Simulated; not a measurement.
## What a change does: single-point calculation on P

System: P (Cmmm, 1 atom in the cell).
Method of the first run: DFT, PBE, plane waves, PAW, no spin polarisation.

The structure was made by a generator, so it may or may not be a known phase. Text and figures count atoms from 1; the logs count them from 0 in places.

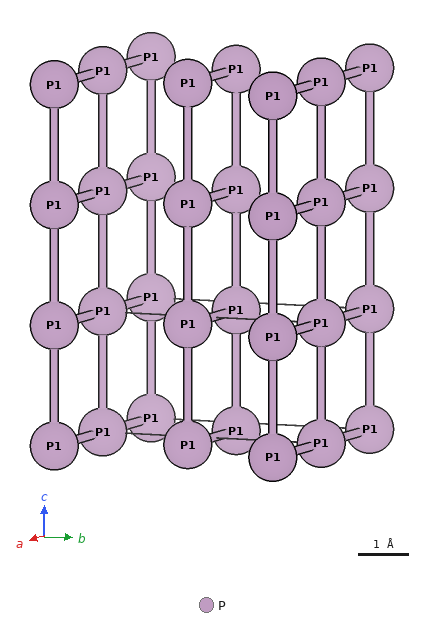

Fig. 1: The input geometry (ball-and-stick view of the cell 2 times as large as that of the calculation, set on its symmetry axes, repeated 2 × 1 × 3, seen slightly off an axis; atoms are numbered from 1 in the order of the input). An atom can appear more than once, as a periodic image.

Input file, the first run:
```yaml
crystal:
  lattice:
    - [1.2530348917, -2.4014995684, 0.0]
    - [1.2530348917, 2.4014995684, 0.0]
    - [0.0, 0.0, 2.4560393962]
  atoms:
    - { symbol: P, position: [0.0, 0.0, 0.0] }
basis:
  ecutwfc: 420
kpoints:
  mp_grid: { grid: [24, 24, 22] }
hamiltonian:
  xc: pbe
scf:
  occupations: { method: gaussian, width: 0.1 }
  eigensolver: { kind: davidson }
output:
  forces: true
  eigenvalues: true
  stress: true
```

Launched with:
```bash
dft run input.yaml --threads 1 --pin off --max-ram 2560MiB --backend cpu --events-out ev --progress --plain --runs-dir out
```

Hardware: 1 thread of Arm Neoverse N1, 60 GiB of memory available, shared host.

Output, shortened to warnings, some set-up lines, iterations and results (the first run):
```
Basis set: ecut = 420 eV, 281 PW (Γ), exchange–correlation on 40×40×36 points (8 copies of the dense FFT grid, shifted against one another)
Symmetry: 8 space group operations
k-points: 1884 of 12672
Initial density: superposition of atomic densities (neutral atoms: chi_scale 0, normalization atom), corrected by the library's trained network
[...]
SCF iter   1: F=—  HF=-755.242723 eV  |F-HF|=—  |Δ(HF+E_count)|=         —  Δρ=1.79e-3  dr2=2.20e-4  ethr=1.77e-3  ⟨swp⟩=6.3  Hψ=63859  notcnv=0
SCF iter   2: F=—  HF=-755.242853 eV  |F-HF|=—  |Δ(HF+E_count)|=   1.30e-4  Δρ=9.27e-4  dr2=5.64e-5  ethr=4.39e-6  ⟨swp⟩=2.4  Hψ=19195  notcnv=0  defer=46
SCF iter   3: F=-755.242897 eV  HF=-755.242897 eV  |F-HF|=1.36e-8  |Δ(HF+E_count)|=   4.38e-5  Δρ=2.28e-5  dr2=3.35e-8  ethr=6.36e-10  ⟨swp⟩=3.6  Hψ=42191  notcnv=0  defer=4
SCF iter   4: F=-755.242897 eV  HF=-755.242897 eV  |F-HF|=1.20e-9  |Δ(HF+E_count)|=   1.59e-8  Δρ=5.01e-6  dr2=1.51e-9  ethr=6.36e-10  ⟨swp⟩=2.0  Hψ=18081  notcnv=0  defer=11
SCF iter   5: F=-755.242897 eV  HF=-755.242897 eV  |F-HF|=8.87e-12  |Δ(HF+E_count)|=   1.34e-9  Δρ=4.85e-7  dr2=1.53e-11  ethr=3.01e-11  ⟨swp⟩=2.5  Hψ=18863  notcnv=0  defer=2
SCF iter   6: F=-755.242897 eV  HF=-755.242897 eV  |F-HF|=2.27e-13  |Δ(HF+E_count)|=  1.19e-11  Δρ=7.39e-8  dr2=5.63e-13  ethr=1.00e-12  ⟨swp⟩=2.1  Hψ=18132  notcnv=0
SCF 1 converged in 6 iterations: F = -755.242897 eV  dr2 = 5.63e-13
  Residual-converged pass: ⟨swp⟩=1.0  Hψ=13192  notcnv=0  max |occ|·‖R‖ = 6.6e-6 eV (tolerance 6.7e-6 eV)  dr2=5.63e-13  dr2_onsite=3.50e-14  max |Δocc| = 3.3e-13
SCF converged after 6 iterations
Free energy (F): -755.242897 eV
Harris-Foulkes:  -755.242897 eV  (|F-HF|=2.27e-13)
Internal energy: -755.241066 eV  (E = F + TS)
E sigma→0 (E₀):  -755.241981 eV
Entropy (-TS):   -0.001830 eV (-1.830 meV/atom)
Fermi energy:    10.894868 eV
--- Per-component energies (eV) ---
  E_band       = 21.350025
  E_kinetic    = 70.231573
  E_local      = -23.251290  (includes V_loc(G=0)·N_el)
  E_nonlocal   = 33.439747
  E_hartree    = 4.687153
  E_xc         = -61.579329
  E_vxc        = -61.015141  (∫ρ·V_xc dr)
  E_paw        = -569.194884  (= ΣΔE_a)
  E_vpaw       = -7.429175  (= ΣTr[D̂ρ^β])
  E_aug_tail   = 0.000003  (compensation charges beyond the density's cutoff)
  E_ewald      = -209.574039
  E_smearing   = -0.001830  (= −TS)
  E_closure    = 0.000000  (closes the sum)
  Σ components = -755.242897   (vs F -755.242897, Δ=0.00e0)
--- Forces (eV/Å), atoms counted from 1 ---
  atom   1  P      0.00000000     0.00000000     0.00000000
  max |Σ_I F_I| component: 3.08e-33 eV/Å
--- Stress (GPa, compression-positive) ---
       -0.008508       0.000000       0.000000
        0.000000       0.022008       0.000000
        0.000000       0.000000      -0.006494
  P = ⅓ Tr σ = 0.0023 GPa (0.023 kbar)
```

For the second run the input was changed thus:
```diff
+  ecutrho_ratio: 4
-  eigensolver: { kind: davidson }
```

Predict how the results change.

The energy doesn't change within 0.01 meV per atom. The number of SCF iterations is the same.

Output, shortened to warnings, some set-up lines, iterations and results (the second run):
```
Basis set: ecut = 420 eV, 281 PW (Γ), exchange–correlation on 40×40×36 points (8 copies of the dense FFT grid, shifted against one another)
Symmetry: 8 space group operations
k-points: 1884 of 12672
Initial density: superposition of atomic densities (neutral atoms: chi_scale 0, normalization atom), corrected by the library's trained network
[...]
SCF iter   1: F=—  HF=-755.242644 eV  |F-HF|=—  |Δ(HF+E_count)|=         —  Δρ=1.83e-3  dr2=2.45e-4  ethr=1.77e-3  ⟨swp⟩=6.1  Hψ=124005  notcnv=0
SCF iter   2: F=—  HF=-755.242854 eV  |F-HF|=—  |Δ(HF+E_count)|=   2.10e-4  Δρ=9.26e-4  dr2=5.53e-5  ethr=4.90e-6  ⟨swp⟩=2.0  Hψ=31180  notcnv=0
SCF iter   3: F=—  HF=-755.242896 eV  |F-HF|=—  |Δ(HF+E_count)|=   4.29e-5  Δρ=1.66e-4  dr2=2.77e-6  ethr=1.11e-6  ⟨swp⟩=2.0  Hψ=17038  notcnv=0
SCF iter   4: F=—  HF=-755.242897 eV  |F-HF|=—  |Δ(HF+E_count)|=   2.46e-7  Δρ=4.59e-5  dr2=3.10e-7  ethr=5.54e-8  ⟨swp⟩=1.2  Hψ=12812  notcnv=0
SCF iter   5: F=-755.242897 eV  HF=-755.242897 eV  |F-HF|=8.64e-10  |Δ(HF+E_count)|=   1.45e-7  Δρ=3.72e-6  dr2=1.94e-9  ethr=6.21e-9  ⟨swp⟩=2.1  Hψ=17037  notcnv=0
SCF iter   6: F=-755.242897 eV  HF=-755.242897 eV  |F-HF|=3.52e-12  |Δ(HF+E_count)|=  5.60e-10  Δρ=3.72e-7  dr2=1.76e-11  ethr=3.88e-11  ⟨swp⟩=3.5  Hψ=68149  notcnv=0
SCF 1 converged in 6 iterations: F = -755.242897 eV  dr2 = 1.76e-11
SCF converged after 6 iterations
Free energy (F): -755.242897 eV
Harris-Foulkes:  -755.242897 eV  (|F-HF|=3.52e-12)
Internal energy: -755.241066 eV  (E = F + TS)
E sigma→0 (E₀):  -755.241981 eV
Entropy (-TS):   -0.001830 eV (-1.830 meV/atom)
Fermi energy:    10.894865 eV
--- Per-component energies (eV) ---
  E_band       = 21.350010
  E_kinetic    = 70.231578
  E_local      = -23.251308  (includes V_loc(G=0)·N_el)
  E_nonlocal   = 33.439761
  E_hartree    = 4.687156
  E_xc         = -61.579331
  E_vxc        = -61.015143  (∫ρ·V_xc dr)
  E_paw        = -569.194887  (= ΣΔE_a)
  E_vpaw       = -7.429180  (= ΣTr[D̂ρ^β])
  E_aug_tail   = 0.000003  (compensation charges beyond the density's cutoff)
  E_ewald      = -209.574039
  E_smearing   = -0.001830  (= −TS)
  E_closure    = 0.000000  (closes the sum)
  Σ components = -755.242897   (vs F -755.242897, Δ=0.00e0)
--- Forces (eV/Å), atoms counted from 1 ---
  atom   1  P     -0.00000000     0.00000000     0.00000000
  max |Σ_I F_I| component: 3.08e-33 eV/Å
--- Stress (GPa, compression-positive) ---
       -0.008508       0.000000       0.000000
        0.000000       0.021995       0.000000
        0.000000       0.000000      -0.006519
  P = ⅓ Tr σ = 0.0023 GPa (0.023 kbar)
```

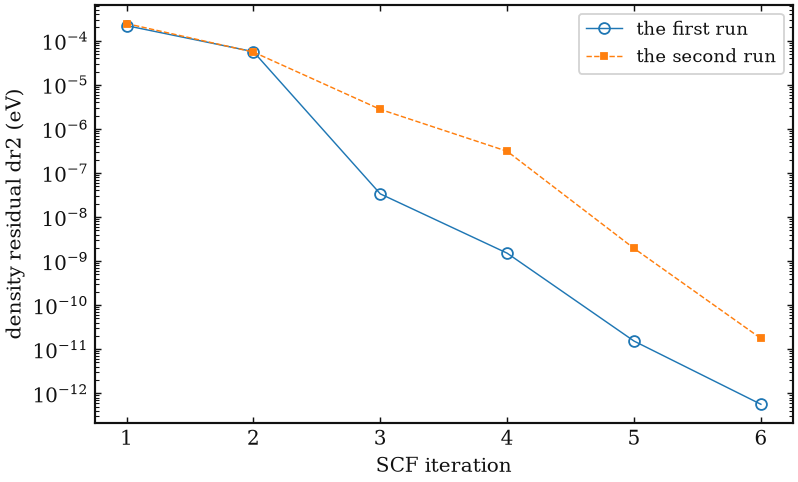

Fig. 2: Convergence of the two runs: density residual dr2 against the SCF iteration. The first run takes 6 iterations in all, and the second run takes 6.

The two runs side by side:

```csv
quantity,the first run,the second run
outcome,converged,converged
free energy per atom (eV),−755.2429,−755.2429
"energy per atom, smearing taken to zero (eV)",−755.2420,−755.2420
gap on the mesh (eV),0.00,0.00
pressure (GPa),0.00,0.00
largest force (eV/Å),0.000,0.000
SCF iterations,6,6
irreducible k-points,1884,1884
plane waves at Γ,281,281
wall time (shared host),32 s,27 s
```
